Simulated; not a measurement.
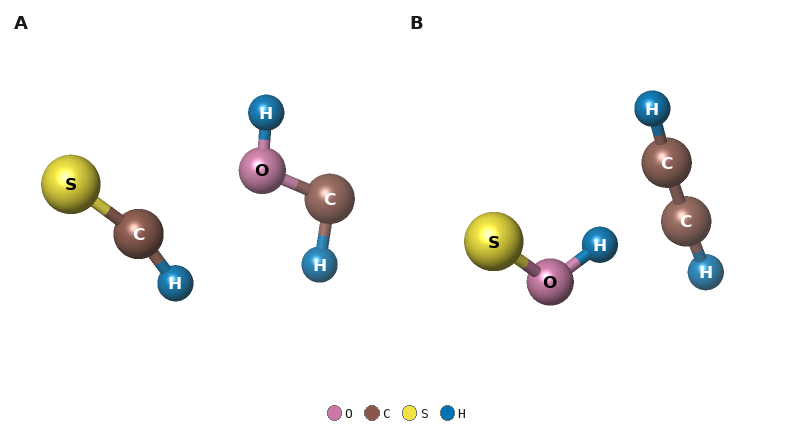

2 stationary structures of one formula. State: charge +1, singlet. Geometries: PBE0-D4/def2-TZVP. Electronic energies: r2SCAN-D4/def2-TZVPP, without zero-point energy. No frequency run is at hand to confirm each as a minimum. Each is one conformer, not always the lowest.

**Which structure is the most stable?**

A is lowest (Cs); B lies 37.8 kJ/mol above it (Cs).

Of two timed runs behind this (r2SCAN-D4/def2-TZVPP; inputs of 7 atoms), the shorter took 6 s of wall time and the longer 8 s, on 2 threads of Arm Neoverse V2. The hosts were shared with other jobs. The program was a development build.
